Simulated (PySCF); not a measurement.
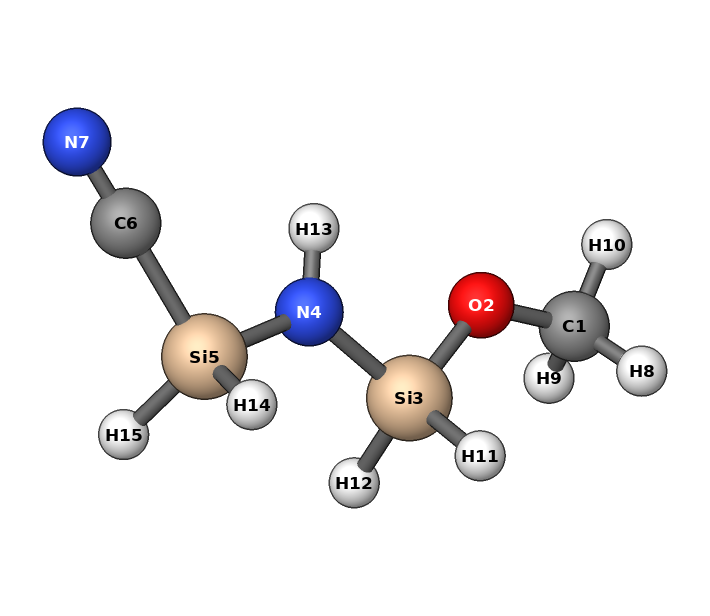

Geometry: an end point of a reaction path computed with GFN2-xTB. Properties computed with GIAO PBE0/pcSseg-1 NMR shielding, non-relativistic, gas phase (PySCF 2.14.0). Principal shieldings σ11 ≤ σ22 ≤ σ33, span Ω = σ33 − σ11, skew κ = 3(σiso − σ22)/Ω.

Which N atom has the most anisotropic shielding?

Answer. N7, with a span of 598 ppm.

Give the shielding tensors of the N atoms.

```tsv
atom	σ11	σ22	σ33	σiso	Ω	κ
N4	203.9	276.7	296.6	259.1	92.7	−0.57
N7	−296.8	−287.6	300.7	−94.5	597.5	0.97
```

Shieldings and span in ppm.

The PBE0/pcSseg-1 NMR shielding run behind this (15 atoms in its input) took 18 s of wall time on one thread of Arm Neoverse V1, with a peak memory of 0.84 GiB. The host was shared with other jobs.
